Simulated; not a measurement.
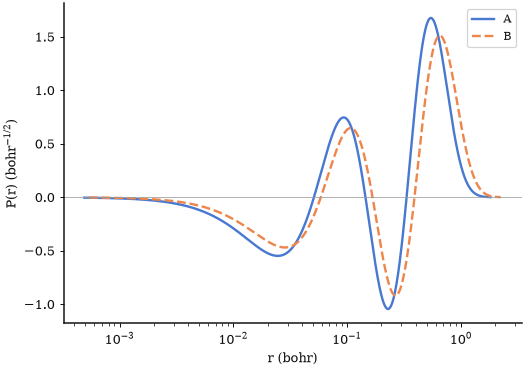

Two nuclei with the same 66 electrons, [Kr] 4d10 4f14 5s2 5p4 (high spin), were computed: Lr³⁷⁺; Np²⁷⁺. Computed with the in-house radial solver: scalar-relativistic Kohn-Sham, LDA (Slater exchange, Perdew-Wang correlation), spin-polarised, spherical densities, finite nucleus.

The plot shows P(r) = r R(r) of the 5p down orbital in both runs (large components where relativistic).

Question: Assign A and B.

Answer: A is Lr³⁷⁺ (⟨r⟩ = 0.548 bohr, eigenvalue −1375 eV); B is Np²⁷⁺ (⟨r⟩ = 0.666 bohr, eigenvalue −832.7 eV). The larger nuclear charge pulls the orbital in.

Of two timed runs behind this, the shorter took 0.32 s of wall time and the longer 0.34 s, on one thread (processor not recorded).
